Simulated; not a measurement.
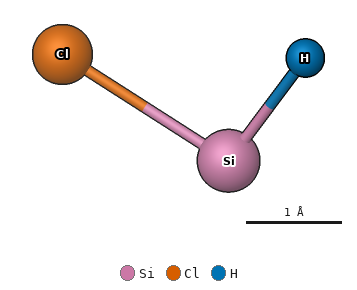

Fig. 1: The structure as given in the input (ball-and-stick view, seen at an oblique angle).

Geometry relaxation, with input and output: SiHCl

- system: SiHCl, SMILES [SiH]Cl
- method: CCSD(T)/pc-2, RHF

The geometry comes from this level: PBE0-D4/def2-TZVP.

**Output**
```
The last accepted step is kept in runs//last_step.txt (removed where the run ends without a failure and the disk answers)
Functional definition: HF
  name "HF"
  exchange = exact_x
  correlation = 0
274 factors; integrals over basis functions are off by at most 1.3e0 eV
241 factors; integrals over basis functions are off by at most 9.9e-1 eV
mean field evaluation 1: about -20381.4877 eV, gradient 1.2e1 eV
mean field evaluation 2: about -20382.0056 eV, gradient 5.2e0 eV
mean field evaluation 4: about -20382.0968 eV, gradient 3.1e-1 eV
mean field evaluation 8: about -20381.4872 eV, gradient 1.2e1 eV
mean field -20382.09784326 eV, -749.0282802576 hartree, gradient 1.5e-8 eV, S^2 0.000000; 0 other end points of the search recorded, 0 dependent functions left out; unrestricted orbitals would lower it
mean field evaluation 16: about -20382.1256 eV, gradient 1.6e-1 eV
10 core orbitals not correlated: weight in the atoms' cores, before any rotation towards them, 1.000 or more for the frozen orbitals, at most 0.000 for the correlated occupied ones
reference -20382.09784326 eV, -749.0282802576 hartree; 6, 6 occupied and 66, 66 virtual orbitals, 241 factors
second order -7.41045683 eV of doubles, -0.00000000 eV of singles
cycle   1  -8.05663973 eV  change   -6.5e-1 eV  update   7.2e-2
cycle   2  -8.32303444 eV  change   -2.7e-1 eV  update   2.6e-2
cycle   3  -8.36681635 eV  change   -4.4e-2 eV  update   1.2e-2
cycle   4  -8.36026663 eV  change    6.5e-3 eV  update   4.2e-3
cycle   5  -8.35983213 eV  change    4.3e-4 eV  update   1.3e-3
cycle   6  -8.36003679 eV  change   -2.0e-4 eV  update   4.5e-4
cycle   7  -8.36002096 eV  change    1.6e-5 eV  update   1.4e-4
cycle   8  -8.36004218 eV  change   -2.1e-5 eV  update   4.9e-5
cycle   9  -8.36003930 eV  change    2.9e-6 eV  update   1.6e-5
cycle  10  -8.36003404 eV  change    5.3e-6 eV  update   4.9e-6
cycle  11  -8.36003536 eV  change   -1.3e-6 eV  update   1.6e-6
cycle  12  -8.36003517 eV  change    1.9e-7 eV  update   5.8e-7
cycle  13  -8.36003553 eV  change   -3.6e-7 eV  update   2.1e-7
cycle  14  -8.36003547 eV  change    6.5e-8 eV  update   9.7e-8
cycle  15  -8.36003545 eV  change    1.6e-8 eV  update   4.0e-8
cycle  16  -8.36003545 eV  change   4.8e-10 eV  update   2.3e-8
cycle  17  -8.36003542 eV  change    3.4e-8 eV  update   7.9e-8
cycle  18  -8.36003541 eV  change    8.4e-9 eV  update   2.3e-8
cycle  19  -8.36003540 eV  change    7.0e-9 eV  update   6.8e-9
cycle  20  -8.36003540 eV  change    1.2e-9 eV  update   2.3e-9
cycle  21  -8.36003540 eV  change   1.3e-10 eV  update  6.4e-10
perturbative correction -0.31220963 eV, -0.0114734923 hartree
the calculation of the forces begins
relax step   1: F+E_penalty+E_count = -20390.77008829 eV  Δ(F+E_penalty+E_count) = +0.000e0 eV  max|allowed force component| = 2.721e-1 eV/Å  Δτ_max = 0.0000 Å  (46 SCF iters, accepted)
these checks for a lower state are left out or cut short: starts, cluster_reference, orbital_swaps, neighbouring_geometries, increment
274 factors; integrals over basis functions are off by at most 1.3e0 eV
241 factors; integrals over basis functions are off by at most 9.9e-1 eV
mean field -20382.10203073 eV, -749.0284341445 hartree, gradient 2.1e-8 eV, S^2 0.000000; 0 other end points of the search recorded, 0 dependent functions left out; unrestricted orbitals would lower it
10 core orbitals not correlated: weight in the atoms' cores, before any rotation towards them, 1.000 or more for the frozen orbitals, at most 0.000 for the correlated occupied ones
reference -20382.10203073 eV, -749.0284341445 hartree; 6, 6 occupied and 66, 66 virtual orbitals, 241 factors
second order -7.40901862 eV of doubles, -0.00000000 eV of singles
cycle   1  -8.05537437 eV  change   -6.5e-1 eV  update   7.2e-2
cycle   2  -8.32153536 eV  change   -2.7e-1 eV  update   2.6e-2
cycle   3  -8.36494988 eV  change   -4.3e-2 eV  update   1.2e-2
cycle   4  -8.35837238 eV  change    6.6e-3 eV  update   4.2e-3
cycle   5  -8.35794910 eV  change    4.2e-4 eV  update   1.3e-3
cycle   6  -8.35816419 eV  change   -2.2e-4 eV  update   4.5e-4
cycle   7  -8.35815170 eV  change    1.2e-5 eV  update   1.4e-4
cycle   8  -8.35817327 eV  change   -2.2e-5 eV  update   4.8e-5
cycle   9  -8.35817079 eV  change    2.5e-6 eV  update   1.6e-5
cycle  10  -8.35816588 eV  change    4.9e-6 eV  update   4.8e-6
cycle  11  -8.35816690 eV  change   -1.0e-6 eV  update   1.6e-6
cycle  12  -8.35816675 eV  change    1.5e-7 eV  update   5.4e-7
cycle  13  -8.35816716 eV  change   -4.2e-7 eV  update   2.0e-7
cycle  14  -8.35816706 eV  change    9.7e-8 eV  update   8.9e-8
cycle  15  -8.35816701 eV  change    5.6e-8 eV  update   4.5e-8
cycle  16  -8.35816698 eV  change    2.4e-8 eV  update   2.8e-8
cycle  17  -8.35816693 eV  change    5.1e-8 eV  update   8.8e-8
cycle  18  -8.35816699 eV  change   -5.6e-8 eV  update   3.1e-8
cycle  19  -8.35816700 eV  change   -9.9e-9 eV  update   1.1e-8
cycle  20  -8.35816700 eV  change   -3.1e-9 eV  update   3.7e-9
cycle  21  -8.35816700 eV  change  -7.3e-10 eV  update   1.2e-9
perturbative correction -0.31171333 eV, -0.0114552534 hartree
the calculation of the forces begins
relax step   2: F+E_penalty+E_count = -20390.77191106 eV  Δ(F+E_penalty+E_count) = -1.823e-3 eV  max|allowed force component| = 4.711e-2 eV/Å  Δτ_max = 0.0137 Å  (32 SCF iters, accepted)
these checks for a lower state are left out or cut short: starts, cluster_reference, orbital_swaps, neighbouring_geometries, increment
274 factors; integrals over basis functions are off by at most 1.3e0 eV
241 factors; integrals over basis functions are off by at most 9.9e-1 eV
mean field -20382.10184573 eV, -749.0284273458 hartree, gradient 8.8e-9 eV, S^2 0.000000; 0 other end points of the search recorded, 0 dependent functions left out; unrestricted orbitals would lower it
10 core orbitals not correlated: weight in the atoms' cores, before any rotation towards them, 1.000 or more for the frozen orbitals, at most 0.000 for the correlated occupied ones
reference -20382.10184573 eV, -749.0284273458 hartree; 6, 6 occupied and 66, 66 virtual orbitals, 241 factors
second order -7.41055217 eV of doubles, -0.00000000 eV of singles
cycle   1  -8.05669650 eV  change   -6.5e-1 eV  update   7.2e-2
cycle   2  -8.32261357 eV  change   -2.7e-1 eV  update   2.6e-2
cycle   3  -8.36579885 eV  change   -4.3e-2 eV  update   1.2e-2
cycle   4  -8.35921319 eV  change    6.6e-3 eV  update   4.2e-3
cycle   5  -8.35879063 eV  change    4.2e-4 eV  update   1.3e-3
cycle   6  -8.35900257 eV  change   -2.1e-4 eV  update   4.5e-4
cycle   7  -8.35899089 eV  change    1.2e-5 eV  update   1.4e-4
cycle   8  -8.35901252 eV  change   -2.2e-5 eV  update   4.7e-5
cycle   9  -8.35900973 eV  change    2.8e-6 eV  update   1.6e-5
cycle  10  -8.35900486 eV  change    4.9e-6 eV  update   4.7e-6
cycle  11  -8.35900586 eV  change   -1.0e-6 eV  update   1.6e-6
cycle  12  -8.35900568 eV  change    1.8e-7 eV  update   5.4e-7
cycle  13  -8.35900606 eV  change   -3.8e-7 eV  update   1.9e-7
cycle  14  -8.35900605 eV  change    1.6e-8 eV  update   8.3e-8
cycle  15  -8.35900597 eV  change    7.7e-8 eV  update   4.2e-8
cycle  16  -8.35900594 eV  change    3.0e-8 eV  update   2.5e-8
cycle  17  -8.35900605 eV  change   -1.1e-7 eV  update   8.9e-8
cycle  18  -8.35900609 eV  change   -4.0e-8 eV  update   3.1e-8
cycle  19  -8.35900611 eV  change   -1.8e-8 eV  update   9.7e-9
cycle  20  -8.35900611 eV  change   -4.2e-9 eV  update   3.4e-9
cycle  21  -8.35900612 eV  change  -8.1e-10 eV  update   1.5e-9
perturbative correction -0.31160888 eV, -0.0114514152 hartree
the calculation of the forces begins
relax step   3: F+E_penalty+E_count = -20390.77246073 eV  Δ(F+E_penalty+E_count) = -5.497e-4 eV  max|allowed force component| = 1.531e-2 eV/Å  Δτ_max = 0.0099 Å  (34 SCF iters, accepted)
these checks for a lower state are left out or cut short: starts, cluster_reference, orbital_swaps, neighbouring_geometries, increment
274 factors; integrals over basis functions are off by at most 1.3e0 eV
241 factors; integrals over basis functions are off by at most 9.9e-1 eV
mean field evaluation 32: about -20382.1020 eV, gradient 2.9e-8 eV
mean field -20382.10202280 eV, -749.0284338531 hartree, gradient 2.9e-8 eV, S^2 0.000000; 0 other end points of the search recorded, 0 dependent functions left out; unrestricted orbitals would lower it
10 core orbitals not correlated: weight in the atoms' cores, before any rotation towards them, 1.000 or more for the frozen orbitals, at most 0.000 for the correlated occupied ones
reference -20382.10202280 eV, -749.0284338531 hartree; 6, 6 occupied and 66, 66 virtual orbitals, 241 factors
second order -7.41035809 eV of doubles, -0.00000000 eV of singles
cycle   1  -8.05651726 eV  change   -6.5e-1 eV  update   7.2e-2
cycle   2  -8.32240943 eV  change   -2.7e-1 eV  update   2.6e-2
cycle   3  -8.36563908 eV  change   -4.3e-2 eV  update   1.2e-2
cycle   4  -8.35905077 eV  change    6.6e-3 eV  update   4.2e-3
cycle   5  -8.35862793 eV  change    4.2e-4 eV  update   1.3e-3
cycle   6  -8.35884020 eV  change   -2.1e-4 eV  update   4.5e-4
cycle   7  -8.35882831 eV  change    1.2e-5 eV  update   1.4e-4
cycle   8  -8.35884974 eV  change   -2.1e-5 eV  update   4.7e-5
cycle   9  -8.35884721 eV  change    2.5e-6 eV  update   1.6e-5
cycle  10  -8.35884255 eV  change    4.7e-6 eV  update   4.7e-6
cycle  11  -8.35884344 eV  change   -8.9e-7 eV  update   1.6e-6
cycle  12  -8.35884329 eV  change    1.5e-7 eV  update   5.4e-7
cycle  13  -8.35884369 eV  change   -4.0e-7 eV  update   1.9e-7
cycle  14  -8.35884371 eV  change   -2.0e-8 eV  update   9.0e-8
cycle  15  -8.35884362 eV  change    8.3e-8 eV  update   3.6e-8
cycle  16  -8.35884358 eV  change    4.4e-8 eV  update   3.1e-8
cycle  17  -8.35884358 eV  change    1.9e-9 eV  update   1.8e-8
cycle  18  -8.35884348 eV  change    1.0e-7 eV  update   8.5e-8
cycle  19  -8.35884345 eV  change    2.8e-8 eV  update   2.5e-8
cycle  20  -8.35884343 eV  change    1.6e-8 eV  update   7.4e-9
cycle  21  -8.35884343 eV  change    3.0e-9 eV  update   3.2e-9
cycle  22  -8.35884343 eV  change  -6.5e-10 eV  update   1.5e-9
cycle  23  -8.35884343 eV  change  -6.1e-10 eV  update  9.2e-10
cycle  24  -8.35884343 eV  change  -6.1e-10 eV  update  6.2e-10
perturbative correction -0.31160406 eV, -0.0114512380 hartree
the calculation of the forces begins
relax step   4: F+E_penalty+E_count = -20390.77247030 eV  Δ(F+E_penalty+E_count) = -9.567e-6 eV  max|allowed force component| = 3.017e-3 eV/Å  Δτ_max = 0.0005 Å  (30 SCF iters, accepted)
274 factors; integrals over basis functions are off by at most 1.3e0 eV
241 factors; integrals over basis functions are off by at most 9.9e-1 eV
mean field -20382.10202280 eV, -749.0284338531 hartree, gradient 2.9e-8 eV, S^2 0.000000; 1 other end points of the search recorded, 0 dependent functions left out; unrestricted orbitals would lower it
10 core orbitals not correlated: weight in the atoms' cores, before any rotation towards them, 1.000 or more for the frozen orbitals, at most 0.000 for the correlated occupied ones
reference -20382.10202280 eV, -749.0284338531 hartree; 6, 6 occupied and 66, 66 virtual orbitals, 241 factors
second order -7.41035809 eV of doubles, -0.00000000 eV of singles
cycle   1  -8.05651726 eV  change   -6.5e-1 eV  update   7.2e-2
cycle   2  -8.32240943 eV  change   -2.7e-1 eV  update   2.6e-2
cycle   3  -8.36563908 eV  change   -4.3e-2 eV  update   1.2e-2
cycle   4  -8.35905077 eV  change    6.6e-3 eV  update   4.2e-3
cycle   5  -8.35862793 eV  change    4.2e-4 eV  update   1.3e-3
cycle   6  -8.35884020 eV  change   -2.1e-4 eV  update   4.5e-4
cycle   7  -8.35882831 eV  change    1.2e-5 eV  update   1.4e-4
cycle   8  -8.35884974 eV  change   -2.1e-5 eV  update   4.7e-5
cycle   9  -8.35884723 eV  change    2.5e-6 eV  update   1.6e-5
cycle  10  -8.35884252 eV  change    4.7e-6 eV  update   4.7e-6
cycle  11  -8.35884348 eV  change   -9.6e-7 eV  update   1.6e-6
cycle  12  -8.35884332 eV  change    1.6e-7 eV  update   5.4e-7
cycle  13  -8.35884368 eV  change   -3.5e-7 eV  update   2.0e-7
cycle  14  -8.35884367 eV  change    9.1e-9 eV  update   9.1e-8
cycle  15  -8.35884362 eV  change    4.7e-8 eV  update   3.7e-8
cycle  16  -8.35884360 eV  change    1.7e-8 eV  update   2.8e-8
cycle  17  -8.35884359 eV  change    1.6e-8 eV  update   2.1e-8
cycle  18  -8.35884348 eV  change    1.1e-7 eV  update   8.5e-8
cycle  19  -8.35884345 eV  change    3.0e-8 eV  update   2.5e-8
cycle  20  -8.35884343 eV  change    1.4e-8 eV  update   7.4e-9
cycle  21  -8.35884343 eV  change    1.8e-9 eV  update   3.3e-9
cycle  22  -8.35884343 eV  change   -1.2e-9 eV  update   1.5e-9
cycle  23  -8.35884343 eV  change  -6.2e-10 eV  update  6.7e-10
```

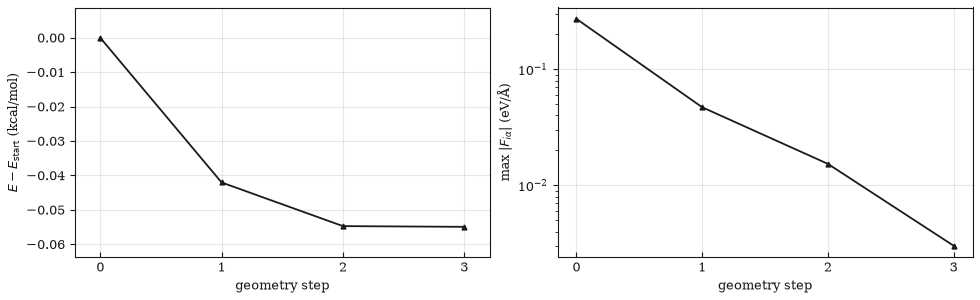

Fig. 2: Progress of the relaxation, step by step (the first geometry is step 0 here and step 1 in the log). The atom that moves furthest after the best rigid fit is Si1 (0.010 Å). Largest moves by element: Si 0.010 Å, H 0.007 Å, Cl 0.003 Å. Among the contacts that change: Si1–H3 1.529 → 1.514 Å, Si1–Cl2 2.077 → 2.071 Å. Over 3 geometry steps the energy falls by 0.05 kcal/mol. The largest force component goes from 0.27 to 0.003 eV/Å. (Atoms are counted from 1 in the order of the input.)

```
perturbative correction -0.31160406 eV, -0.0114512380 hartree
the calculation of the forces begins
Total energy: -20390.77247030 eV, -749.3470669215 hartree
Atom 0 at    -0.544846     0.561570    -0.233099 Å, force    -0.003017    -0.001467    -0.001814 eV/Å
Atom 1 at     1.274060     0.355263     0.735767 Å, force     0.002774    -0.000330     0.001476 eV/Å
Atom 2 at    -0.729225    -0.916833    -0.502668 Å, force     0.000243     0.001797     0.000338 eV/Å
Dipole moment:    -0.219061    -0.015304    -0.121275 e Å
```

**Trajectory as extended XYZ (Å, eV, eV/Å), 4 frames, from step=1 to step=4**
```
3
Properties=species:S:1:pos:R:3:forces:R:3 step=1 energy=-20390.77009
Si   -0.5483    0.5710   -0.2339    0.0849  -0.2721   0.0152
Cl    1.2754    0.3528    0.7362   -0.0790   0.0374  -0.0388
H    -0.7271   -0.9238   -0.5023   -0.0060   0.2347   0.0236
3
Properties=species:S:1:pos:R:3:forces:R:3 step=2 energy=-20390.77191
Si   -0.5415    0.5593   -0.2315   -0.0153  -0.0179  -0.0104
Cl    1.2789    0.3611    0.7391   -0.0311  -0.0292  -0.0203
H    -0.7374   -0.9204   -0.5076    0.0464   0.0471   0.0307
3
Properties=species:S:1:pos:R:3:forces:R:3 step=3 energy=-20390.77246
Si   -0.5444    0.5616   -0.2329   -0.0153  -0.0056  -0.0090
Cl    1.2739    0.3555    0.7357    0.0132  -0.0024   0.0070
H    -0.7295   -0.9171   -0.5028    0.0021   0.0080   0.0020
3
Properties=species:S:1:pos:R:3:forces:R:3 step=4 energy=-20390.77247
Si   -0.5448    0.5616   -0.2331   -0.0030  -0.0015  -0.0018
Cl    1.2741    0.3553    0.7358    0.0028  -0.0003   0.0015
H    -0.7292   -0.9168   -0.5027    0.0002   0.0018   0.0003
```

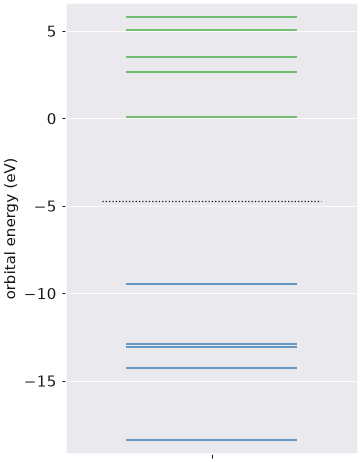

Fig. 3: Orbital energies near the frontier (SCF reference); the dotted line parts filled from empty levels, and levels within 0.02 eV of each other stand side by side. Highest filled −9.49 eV, lowest empty 0.10 eV, 9.59 eV apart.

This output came from the following input.

**The input**
```yaml
crystal:
  periodic: [false, false, false]
  atoms:
    - {symbol: Si, position_ang: [-0.548300, 0.570970, -0.233910]}
    - {symbol: Cl, position_ang: [1.275420, 0.352820, 0.736230]}
    - {symbol: H, position_ang: [-0.727130, -0.923790, -0.502320]}
basis:
  gaussian:
    orbitals: pc-2.json
    fitting: {mean_field: def2-universal-jkfit, correlation: def2-TZVP-rifit.json}
hamiltonian: {pseudopotentials: {relativity: none}}
accuracy: high
output: {orbitals: {seedname: orbitals}}
correlation: {method: ccsd_t}
relax: {}
```

Launched with:
```bash
dft run input.yaml --threads 1 --pin off --max-ram 3480MiB --events-out events.jsonl --progress --plain --runs-dir runs
```

**Key numbers**

```tsv
quantity	value
outcome	converged
total energy	−749.347067 hartree
SCF energy	−749.028434 hartree
MP2 energy	−749.300759 hartree
CCSD energy	−749.335616 hartree
correlation energy	−0.318633 hartree
(T) correction	−0.011451 hartree
basis functions	82
largest force	0.004 eV/Å
T1 diagnostic	0.014
SCF solution under orbital rotations	stable within restricted orbitals
HOMO of the SCF reference	−9.49 eV
LUMO of the SCF reference	0.10 eV
hardware	1 thread of Intel Xeon (Granite Rapids), 16 GiB of memory available, shared host
wall time	19 s
peak memory	0.27 GiB
```
